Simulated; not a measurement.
# A two-dimensional sheet of Zr₂S₂N of the M2XT2-fcc type: a line through an energy map, part 2 of 2

Aim: follow the energy of a two-dimensional sheet of Zr₂S₂N of the M2XT2-fcc type (5 atoms in the cell) along one coordinate, thickness: height of S4 above S5, all heights scaled alike, with the other held at lattice constant a of the sheet (both vectors scaled alike) = 3.409 Å.

DFT PBE+D3(BJ), scalar-relativistic, plane waves, PAW. Earlier steps stand in the parts before.

## (9) Grid point (3.409 Å, 5.972 Å)

The input, input.yaml:

```yaml
crystal:
  lattice:
    - [3.409, 0.0, 0.0]
    - [-1.7045, 2.9522806015, 0.0]
    - [0.0, 0.0, 36.587328396]
  atoms:
    - { symbol: Zr, position: [0.3333333333, 0.6666666667, 0.5013195878] }
    - { symbol: Zr, position: [0.6666666667, 0.3333333333, 0.4279638962] }
    - { symbol: "N", position: [0.0, 0.0, 0.464641742] }
    - { symbol: S, position: [0.6666666667, 0.3333333333, 0.5462546974] }
    - { symbol: S, position: [0.3333333333, 0.6666666667, 0.3830287866] }
  periodic: [true, true, false]
basis:
  ecutwfc: 420
kpoints:
  mp_grid: { grid: [12, 12, 1] }
hamiltonian:
  xc: pbe
  dispersion: d3bj
scf:
  occupations: { method: gaussian, width: 0.1 }
output:
  forces: true
  stress: true
  eigenvalues: true
  write_density: true
  write_potential: true
  elf: true
  volumetric_format: npy
```

On the command line:

```console
$ dft run input.yaml --threads 1 --pin off --max-ram 3072MiB --backend cpu --events-out ev --progress --plain --runs-dir out
```

Standard output, shortened:

```text
Warning: RAYON_NUM_THREADS=1 ignored (pool sized by the plan → 1); use --threads N
[...]
Pseudopotentials: kind: paw
Pseudopotential: Zr, paw, valence charge 12, recommended cutoff 420 eV (normal), Zr.paw
Pseudopotential: N, paw, valence charge 5, recommended cutoff 420 eV (normal), N.paw
Pseudopotential: S, paw, valence charge 6, recommended cutoff 420 eV (normal), S.paw
Functional definition: PBE
[...]
Crystal: 5 atoms, lattice volume = 368.227 Å³
Basis set: ecut = 420 eV, 7179 PW (Γ), exchange–correlation on 48×48×500 points (8 copies of the dense FFT grid, shifted against one another)
Bands: 26, of which v1, the nominal top of the filled ones, is band 21 counted from 1 (20 counted from 0)
Symmetry: 12 space group operations
Space group: P-3m1 (ITA 164), of the structure as read, at distance tolerance 7.2e-5 Å
k-points: 19 of 144
[...]
SCF iter   1: F=—  HF=-10565.014114 eV  |F-HF|=—  |Δ(HF+E_count)|=         —  Δρ=2.23e-3  dr2=2.91e-2  ethr=1.77e-3  ⟨swp⟩=10.8  Hψ=3637  notcnv=0
[...]
SCF iter   7: F=-10565.011603 eV  HF=-10565.011603 eV  |F-HF|=7.19e-8  |Δ(HF+E_count)|=   1.24e-7  Δρ=1.55e-6  dr2=7.70e-9  ethr=2.44e-10  ⟨swp⟩=24.2  Hψ=5879  notcnv=0
[...]
WARN: The input density's exchange-correlation potential varies sharply where the density is thin. Do not read a vacuum level from v_tot or v_xc, or from such a field of the output density. On a cell that repeats whose density bears no net charge and no dipole along the vacuum's axis use [...]
SCF converged after 7 iterations
Free energy (F): -10565.011603 eV
[...]
E sigma→0 (E₀):  -10565.006268 eV
Entropy (-TS):   -0.010669 eV (-2.134 meV/atom)
Fermi energy:    -5.783338 eV
[...]
--- Forces (eV/Å), atoms counted from 1 ---
  atom   1  Zr     0.00000000     0.00000000    -0.05000756
  atom   2  Zr    -0.00000000    -0.00000000     0.05000756
  atom   3  N     -0.00000000     0.00000000     0.00000000
  atom   4  S      0.00000000    -0.00000000    -0.92849284
  atom   5  S     -0.00000000     0.00000000     0.92849284
[...]
--- 2D stress c σ (N/m, compression-positive) ---
       -2.988560       0.000000       0.000000
        0.000000      -2.988560       0.000000
        0.000000       0.000000       0.000000
  P = ½ c Tr σ = -2.9886 N/m
--- Band table (eV; the first three rows and the last of 19) ---
[... band rows left out ...]
[...]
```

Wall time 16 s (1 thread of Arm Neoverse V1, shared host); peak memory 0.56 GiB.

This gives work function 5.78 eV.

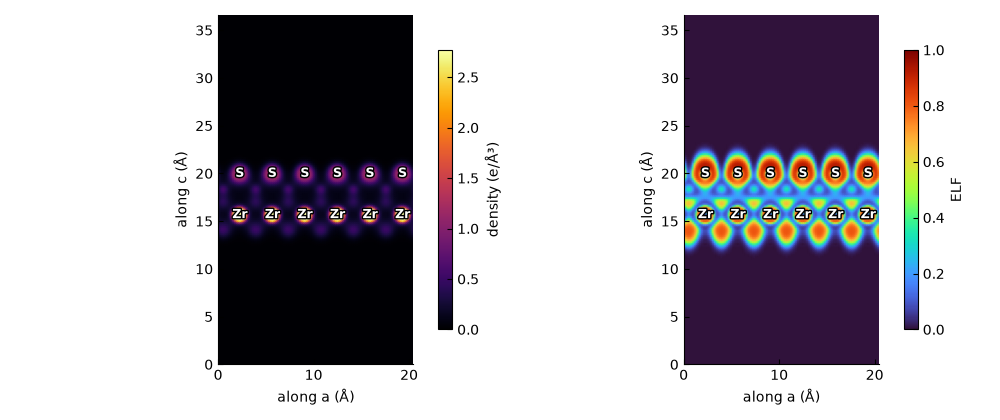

Density (left) and ELF (right) in a lattice plane of the grid's cell (edges 3.41 and 36.59 Å, at 0.333 of the third edge), which holds Zr and S. Only atoms in the plane are labelled; the density scale stops at 2.77 e/Å³. Both are smooth fields of the valence electrons: close to the nuclei they are not physical.

Maxima of ELF outside the ion cores: 0.92 beside S, off the lines to its neighbours, 0.8 Å from S; 0.82 in the shell around N, 0.7 Å from N.

## (10) Grid point (3.409 Å, 6.096 Å)

The input, input.yaml:

```yaml
crystal:
  lattice:
    - [3.409, 0.0, 0.0]
    - [-1.7045, 2.9522806015, 0.0]
    - [0.0, 0.0, 36.587328396]
  atoms:
    - { symbol: Zr, position: [0.3333333333, 0.6666666667, 0.5020811505] }
    - { symbol: Zr, position: [0.6666666667, 0.3333333333, 0.4272023335] }
    - { symbol: "N", position: [0.0, 0.0, 0.464641742] }
    - { symbol: S, position: [0.6666666667, 0.3333333333, 0.5479492731] }
    - { symbol: S, position: [0.3333333333, 0.6666666667, 0.3813342109] }
  periodic: [true, true, false]
basis:
  ecutwfc: 420
kpoints:
  mp_grid: { grid: [12, 12, 1] }
hamiltonian:
  xc: pbe
  dispersion: d3bj
scf:
  occupations: { method: gaussian, width: 0.1 }
output:
  forces: true
  stress: true
  eigenvalues: true
```

On the command line:

```console
$ dft run input.yaml --threads 1 --pin off --max-ram 3072MiB --backend cpu --events-out ev --progress --plain --runs-dir out
```

Standard output, shortened:

```text
[...]
SCF converged after 7 iterations
Free energy (F): -10564.866736 eV
[...]
E sigma→0 (E₀):  -10564.861499 eV
Entropy (-TS):   -0.010474 eV (-2.095 meV/atom)
Fermi energy:    -5.788382 eV
[...]
--- Forces (eV/Å), atoms counted from 1 ---
  atom   1  Zr     0.00000000     0.00000000    -0.06235515
  atom   2  Zr    -0.00000000    -0.00000000     0.06235515
  atom   3  N      0.00000000     0.00000000     0.00000000
  atom   4  S      0.00000000    -0.00000000    -1.35254083
  atom   5  S      0.00000000     0.00000000     1.35254083
[...]
--- 2D stress c σ (N/m, compression-positive) ---
       -4.204432       0.000000       0.000000
        0.000000      -4.204432       0.000000
        0.000000       0.000000       0.000000
  P = ½ c Tr σ = -4.2044 N/m
--- Band table (eV; the first three rows and the last of 19) ---
  k-point 0: bands = ["-55.1784", "-55.1370", "-33.4337", "-33.0619", "-33.0043", "-33.0043", "-32.9690", "-32.9690", "-20.5388", "-18.4451", "-18.2388", "-11.5309", "-9.8664", "-9.8664", "-9.3582", "-7.7969", "-7.2089", "-7.2089", "-6.2379", "-6.2379", "-5.2208", "-5.0825", "-5.0825", [...]
[...]
```

It took 12 s on 1 thread of Arm Neoverse V1, shared host; peak memory 0.56 GiB.

Read from this run: work function 5.79 eV.

## (11) What came out

The summary covers parts 1 to 2.

| thickness: height of S4 above S5, all heights scaled alike (Å) | step | energy (meV/atom) | slope (meV/atom per Å) | work function of the top face (eV) |
| --- | --- | --- | --- | --- |
| 5.352 | 3 | 60 | −329 | 5.726 |
| 5.476 | 4 | 26 | −214 | 5.746 |
| 5.600 | 5 | 6 | −104 | 5.761 |
| 5.724 | 6 | 0 | 0 | 5.771 |
| 5.848 | 8 | 6 | 98 | 5.778 |
| 5.972 | 9 | 24 | 190 | 5.783 |
| 6.096 | 10 | 53 | 276 | 5.788 |

Energies count from the lowest point of the line. Slopes come from the forces (and the stress, where the cell changes), not from differences of energies.

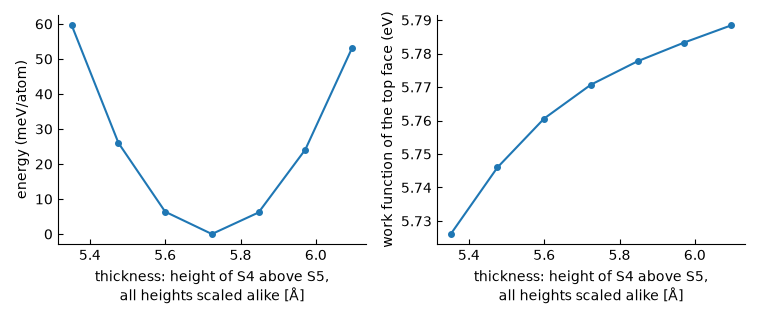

Energy and work function of the top face along the line.

| run | outcome |
| --- | --- |
| step 7, run with accuracy high, spin_polarized true (against step 6) | 0.0 meV/atom |

What this shows: The lowest point of the line is at 5.724 Å. Energies and slopes round the minimum, fitted together, put the minimum at 5.7240 Å, with a curvature of about 810 meV/atom per Å². The highest point computed, at 5.352 Å, lies 60 meV/atom above the lowest. This is one cut through a surface in two coordinates; it holds the lowest point sampled, which need not be a minimum. Spin polarisation is off in the runs that give these values; a magnetic solution could lie lower.
